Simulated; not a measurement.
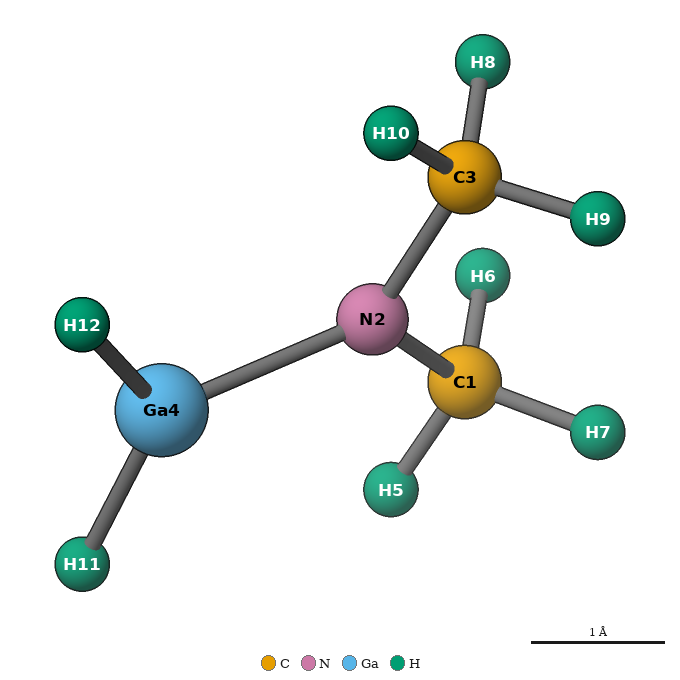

The view is orthographic, and the bar gives the scale. The geometry was computed by an optimisation with PBE0-D4/def2-TZVP.

Reconstruct the coordinates (Å) as seen: x to the right, y up, z towards the viewer, origin at the mean of the atomic positions.

```xyz
12
C2H8GaN
C    0.63  -0.50  -1.15
N   -0.06  -0.03   0.02
C    0.63   1.04   0.69
Ga  -1.65  -0.71   0.60
H    0.08  -1.31  -1.63
H    0.77   0.30  -1.89
H    1.63  -0.88  -0.90
H    0.77   1.91   0.03
H    1.63   0.73   1.02
H    0.08   1.37   1.57
H   -2.25  -1.87  -0.26
H   -2.25  -0.07   1.89
```

Cost: a run of the PBE0-D4/def2-TZVP relaxation behind this (12 atoms in its input) needed 25 s of wall time on 4 threads of Arm Neoverse V1. The host was shared with other jobs. The program was a development build.
